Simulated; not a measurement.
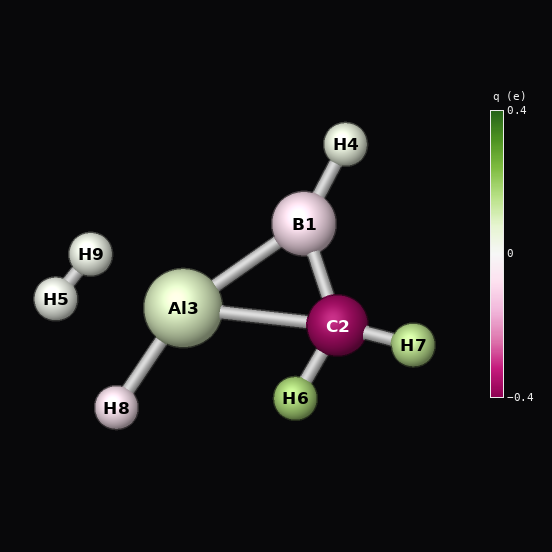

Atoms are coloured by their Mulliken charges. The geometry was computed by an optimisation with PBE0-D4/def2-TZVP. No frequency run is at hand to confirm it as a minimum. Properties computed with RKS PBE0-D4/def2-TZVP.

Which atom carries the highest charge (most positive or least negative)?

Answer. H6 (0.17 e).

And the lowest?

Answer. C2 (−0.37 e).

List the Mulliken charges.

```tsv
atom	value (e)
B1	−0.07
C2	−0.37
Al3	0.09
H4	0.04
H5	0.02
H6	0.17
H7	0.15
H8	−0.06
H9	0.03
```

Mulliken values depend strongly on the basis set and can even reverse the polarity of a bond.

Time and hardware: the PBE0-D4/def2-TZVP run behind this (9 atoms in its input) needed 32 s of wall time on 2 threads of Arm Neoverse V1. The host was shared, so the time is rough. The program was a development build.
